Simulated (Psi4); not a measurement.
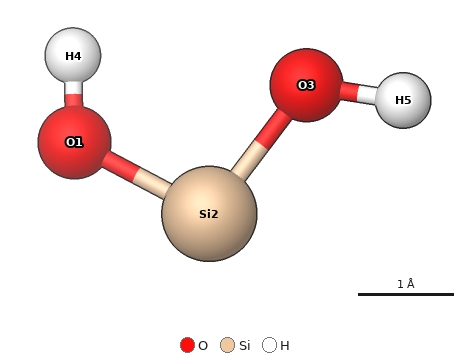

**Figure 1.** The input geometry (ball-and-stick view, seen on its broad side; atoms are numbered from 1 in the order of the input). Bond lengths as drawn: H–O 0.92 to 1.04 Å and O–Si 1.63 to 1.70 Å.

# SiH$_{2}$O$_{2}$: geometry relaxation (part 1 of 2)

System: SiH$_{2}$O$_{2}$.
Method: r2SCAN/6-31+G*, RKS, dispersion D4 (Psi4 1.11).

The atoms were displaced at random from an optimised geometry.

**The input (h2o2si_ase.py)**
```python
import numpy as np
from ase.calculators.psi4 import Psi4
from ase import Atoms
from ase.optimize import BFGSLineSearch

mol = Atoms(['O', 'Si', 'O', 'H', 'H'], positions=[
    [-1.446691, -0.103474, -0.310683],
    [-0.241491, -0.795818, 0.549424],
    [1.029223, 0.226173, 0.077272],
    [-1.274566, 0.648055, -0.808604],
    [1.971551, 0.036838, 0.480064],
])
calc = Psi4(atoms=mol, method='r2scan-d4', basis='6-31+G*', memory='1600MB', num_threads=1, charge=0, multiplicity=1, label='h2o2si')
mol.calc = calc

opt = BFGSLineSearch(mol)
done = opt.run(fmax=0.05, steps=40)
print('converged:', done)
for s, p in zip(mol.symbols, mol.positions):
    print(f'{s:2s} {p[0]:12.6f} {p[1]:12.6f} {p[2]:12.6f}')
```

Launch command:
```bash
python h2o2si_ase.py
```

**Output**
```
gradient() will perform analytic gradient computation.

   => Loading Basis Set <=

    Name: 6-31+G*
    Role: ORBITAL
    Keyword: BASIS

   => R2SCAN-D4(BJ,EEQ)ATM: Empirical Dispersion <=

        a1 =       0.515592
        a2 =       5.773429
       alp =      16.000000
        s6 =       1.000000
        s8 =       0.601875
        s9 =       1.000000
        ga =       3.000000
        gc =       2.000000
        wf =       6.000000

         ---------------------------------------------------------
                                   SCF
                              RKS Reference
                        1 Threads,   1525 MiB Core
         ---------------------------------------------------------

  ==> Geometry <==

    Molecular point group: c1
    Full point group: C1

    Geometry (in Angstrom), charge = 0, multiplicity = 1:

       Center              X                  Y                   Z               Mass
    ------------   -----------------  -----------------  -----------------  -----------------
         O           -1.260503793460     0.220845563099    -0.483777175867    15.994914619570
         SI          -0.017770998674    -0.491754619603     0.364143271520    27.976926534650
         O            1.223888008301     0.553118409126    -0.104823985957    15.994914619570
         H           -1.029080289196     0.997096149619    -1.026005345709     1.007825032230
         H            2.103517068448     0.370497596599     0.259022781938     1.007825032230

  Running in c1 symmetry.

  Rotational constants: A =      0.83966  B =      0.29488  C =      0.21824 [cm^-1]
  Rotational constants: A =  25172.37990  B =   8840.15892  C =   6542.55894 [MHz]
  Nuclear repulsion =  102.342118843619815

  Charge       = 0
  Multiplicity = 1
  Electrons    = 32
  Nalpha       = 16
  Nbeta        = 16

  ==> Algorithm <==

  SCF Algorithm Type is DF.
  DIIS enabled.
  MOM disabled.
  Fractional occupation disabled.
  Guess Type is SAD.
  Energy threshold   = 1.00e-08
  Density threshold  = 1.00e-08
  Integral threshold = 1.00e-12

  ==> Primary Basis <==

  Basis Set: 6-31+G*
    Blend: 6-31+G*
    Number of shells: 30
    Number of basis functions: 65
    Number of Cartesian functions: 65
    Spherical Harmonics?: false
    Max angular momentum: 2

  ==> DFT Potential <==

   => LibXC <=

    Version 7.1.2

   => Composite Functional: R2SCAN-D4BJEEQATM <=

    r2SCAN Meta-GGA XC Functional  (0.1021/acs.jpclett.0c02405)

    Deriv               =              1
    GGA                 =           TRUE
    Meta                =           TRUE

    Exchange Hybrid     =          FALSE
    MP2 Hybrid          =          FALSE

   => Exchange Functionals <=

    1.0000   XC_MGGA_X_R2SCAN

   => Correlation Functionals <=

    1.0000   XC_MGGA_C_R2SCAN

   => LibXC Density Thresholds  <==

    XC_MGGA_C_R2SCAN:  1.00E-15
    XC_MGGA_X_R2SCAN:  1.00E-11

   => Molecular Quadrature <=

    Radial Scheme          =       TREUTLER
    Pruning Scheme         =           NONE
    Nuclear Scheme         =       TREUTLER

    Blocking Scheme        =         OCTREE
    BS radius alpha        =              1
    Pruning alpha          =              1
    Radial Points          =             75
    Spherical Points       =            302
    Total Points           =         110012
    Total Blocks           =            868
    Max Points             =            254
    Max Functions          =             65
    Weights Tolerance      =       1.00E-15

   => Loading Basis Set <=

    Name: (6-31+G* AUX)
    Role: JKFIT
    Keyword: DF_BASIS_SCF

  ==> Integral Setup <==

  DFHelper Memory: AOs need 0.015 GiB; user supplied 0.652 GiB.
  SCF_SUBTYPE=INCORE selected. In-core MEM_DF algorithm will be used.
  Using in-core AOs.

  ==> MemDFJK: Density-Fitted J/K Matrices <==

    J tasked:                   Yes
    K tasked:                    No
    wK tasked:                   No
    Memory [MiB]:               667
    Algorithm:                 Core
    Schwarz Cutoff:           1E-12
    Mask sparsity (%):       0.1420
    Fitting Condition:        1E-10

   => Auxiliary Basis Set <=

  Basis Set: (6-31+G* AUX)
    Blend: HEAVY-AUG-CC-PVDZ-JKFIT
    Number of shells: 114
    Number of basis functions: 402
    Number of Cartesian functions: 402
    Spherical Harmonics?: false
    Max angular momentum: 3

  Cached 100.0% of DFT collocation blocks in 0.466 [GiB].

  Minimum eigenvalue in the overlap matrix is 1.7435694632E-03.
  Reciprocal condition number of the overlap matrix is 2.2779882154E-04.
    Using symmetric orthogonalization.

  ==> Pre-Iterations <==

  SCF Guess: Superposition of Atomic Densities via on-the-fly atomic UHF (no occupation information).

   -------------------------
    Irrep   Nso     Nmo
   -------------------------
     A         65      65
   -------------------------
    Total      65      65
   -------------------------

  ==> Iterations <==

                           Total Energy        Delta E     RMS |[F,P]|

   @DF-RKS iter SAD:  -440.51595299655304   -4.40516e+02   0.00000e+00
   @DF-RKS iter   1:  -440.70457993231508   -1.88627e-01   1.52524e-02 DIIS/ADIIS
   @DF-RKS iter   2:  -439.11344376884256    1.59114e+00   3.20271e-02 DIIS/ADIIS
   @DF-RKS iter   3:  -441.07048876871261   -1.95704e+00   2.32566e-03 DIIS/ADIIS
   @DF-RKS iter   4:  -441.07948606622006   -8.99730e-03   8.33042e-04 DIIS/ADIIS
   @DF-RKS iter   5:  -441.08098604862772   -1.49998e-03   3.63152e-04 DIIS/ADIIS
   @DF-RKS iter   6:  -441.08118793373228   -2.01885e-04   1.20921e-04 DIIS/ADIIS
   @DF-RKS iter   7:  -441.08121363393781   -2.57002e-05   1.78422e-05 DIIS
   @DF-RKS iter   8:  -441.08121422656330   -5.92625e-07   2.01466e-06 DIIS
   @DF-RKS iter   9:  -441.08121423557901   -9.01571e-09   3.56248e-07 DIIS
   @DF-RKS iter  10:  -441.08121423596674   -3.87729e-10   5.82985e-08 DIIS
   @DF-RKS iter  11:  -441.08121423597692   -1.01750e-11   2.34545e-08 DIIS
   @DF-RKS iter  12:  -441.08121423597885   -1.93268e-12   7.83532e-09 DIIS
  Energy and wave function converged.

  ==> Post-Iterations <==

   Electrons on quadrature grid:
      Ntotal   =   31.9999913644 ; deviation = -8.636e-06

    Orbital Energies [Eh]
    ---------------------

    Doubly Occupied:

       1A    -65.884089     2A    -19.004542     3A    -18.997395
       4A     -5.243548     5A     -3.588377     6A     -3.586040
       7A     -3.581838     8A     -0.992739     9A     -0.967675
      10A     -0.535634    11A     -0.495415    12A     -0.375055
      13A     -0.344378    14A     -0.336318    15A     -0.303887
      16A     -0.234500

    Virtual:

      17A     -0.075207    18A     -0.008379    19A      0.006829
      20A      0.066252    21A      0.078274    22A      0.086872
      23A      0.098696    24A      0.137878    25A      0.153643
      26A      0.196759    27A      0.198027    28A      0.207722
      29A      0.219885    30A      0.243726    31A      0.281150
      32A      0.319270    33A      0.342922    34A      0.380775
      35A      0.405007    36A      0.424014    37A      0.441104
      38A      0.601717    39A      0.616793    40A      0.628027
      41A      0.829772    42A      0.945431    43A      1.036776
      44A      1.061571    45A      1.151556    46A      1.152275
      47A      1.177652    48A      1.187896    49A      1.273630
      50A      1.314452    51A      1.496715    52A      1.541419
      53A      1.708411    54A      1.721180    55A      1.787897
      56A      1.884201    57A      1.913879    58A      1.942224
      59A      2.383334    60A      2.467322    61A      2.587128
      62A      2.713762    63A      3.078003    64A      3.935511
      65A      4.069048

    Final Occupation by Irrep:
              A
    DOCC [    16 ]
    NA   [    16 ]
    NB   [    16 ]

  @DF-RKS Final Energy:  -441.08121423597885

   => Energetics <=

    Nuclear Repulsion Energy =            102.3421188436198150
    One-Electron Energy =                -813.0774721647693468
    Two-Electron Energy =                 308.3598722145314923
    DFT Exchange-Correlation Energy =     -38.7051644508974704
    Empirical Dispersion Energy =          -0.0005686784633101
    VV10 Nonlocal Energy =                  0.0000000000000000
    Total Energy =                       -441.0812142359788481

Computation Completed

Properties will be evaluated at   0.000000,   0.000000,   0.000000 [a0]

Properties computed using the SCF density matrix

 Multipole Moments:

 ------------------------------------------------------------------------------------
     Multipole            Electronic (a.u.)      Nuclear  (a.u.)        Total (a.u.)
 ------------------------------------------------------------------------------------

 L = 1.  Multiply by 2.5417464519 to convert [e a0] to [Debye]
 Dipole X            :         -0.2395912            1.0066883            0.7670971
 Dipole Y            :         -1.0503981            1.2750754            0.2246773
 Dipole Z            :          0.7280692           -0.7139122            0.0141570
 Magnitude           :                                                    0.7994487

 ------------------------------------------------------------------------------------

	total time  =          5 seconds =       0.08 minutes

         ------------------------------------------------------------
                                   SCF GRAD
         ------------------------------------------------------------

  ==> Geometry <==

    Molecular point group: c1
    Full point group: C1

    Geometry (in Angstrom), charge = 0, multiplicity = 1:

       Center              X                  Y                   Z               Mass
    ------------   -----------------  -----------------  -----------------  -----------------
         O           -1.260503793460     0.220845563099    -0.483777175867    15.994914619570
         SI          -0.017770998674    -0.491754619603     0.364143271520    27.976926534650
         O            1.223888008301     0.553118409126    -0.104823985957    15.994914619570
         H           -1.029080289196     0.997096149619    -1.026005345709     1.007825032230
         H            2.103517068448     0.370497596599     0.259022781938     1.007825032230

  Nuclear repulsion =  102.342118843619815

  ==> Basis Set <==

  Basis Set: 6-31+G*
    Blend: 6-31+G*
    Number of shells: 30
    Number of basis functions: 65
    Number of Cartesian functions: 65
    Spherical Harmonics?: false
    Max angular momentum: 2

  ==> DFJKGrad: Density-Fitted SCF Gradients <==

    Gradient:                    1
    J tasked:                  Yes
    K tasked:                   No
    wK tasked:                  No
    Integrals threads:           1
    Memory [MiB]:             1144
    Schwarz Cutoff:          1E-12
    Fitting Condition:       1E-10

   => Auxiliary Basis Set <=

  Basis Set: (6-31+G* AUX)
    Blend: HEAVY-AUG-CC-PVDZ-JKFIT
    Number of shells: 114
    Number of basis functions: 402
    Number of Cartesian functions: 402
    Spherical Harmonics?: false
    Max angular momentum: 3

  ==> DFT Potential <==

   => LibXC <=

    Version 7.1.2

   => Composite Functional: R2SCAN-D4BJEEQATM <=

    r2SCAN Meta-GGA XC Functional  (0.1021/acs.jpclett.0c02405)

    Deriv               =              1
    GGA                 =           TRUE
    Meta                =           TRUE

    Exchange Hybrid     =          FALSE
    MP2 Hybrid          =          FALSE

   => Exchange Functionals <=

    1.0000   XC_MGGA_X_R2SCAN

   => Correlation Functionals <=

    1.0000   XC_MGGA_C_R2SCAN

   => LibXC Density Thresholds  <==

    XC_MGGA_C_R2SCAN:  1.00E-15
    XC_MGGA_X_R2SCAN:  1.00E-11

   => Molecular Quadrature <=

    Radial Scheme          =       TREUTLER
    Pruning Scheme         =           NONE
    Nuclear Scheme         =       TREUTLER

    Blocking Scheme        =         OCTREE
    BS radius alpha        =              1
    Pruning alpha          =              1
    Radial Points          =             75
    Spherical Points       =            302
    Total Points           =         110012
    Total Blocks           =            868
    Max Points             =            254
    Max Functions          =             65
    Weights Tolerance      =       1.00E-15

  -Total Gradient:
     Atom            X                  Y                   Z
    ------   -----------------  -----------------  -----------------
       1       -0.000513566840    -0.000356993247     0.000669863463
       2        0.000287035021     0.000067047577    -0.000298836559
       3        0.000023151255     0.000462322547    -0.000287013466
       4       -0.000009725777     0.000445882326    -0.000687100695
       5       -0.000322008494    -0.000147270697     0.000126722850

	total time  =          0 seconds =       0.00 minutes
```

A run of the Psi4 calculation behind this (5 atoms in its input) took 2.4 min of wall time on one thread of Intel Xeon 6975P-C (Granite Rapids). The host was shared, so the time is rough.
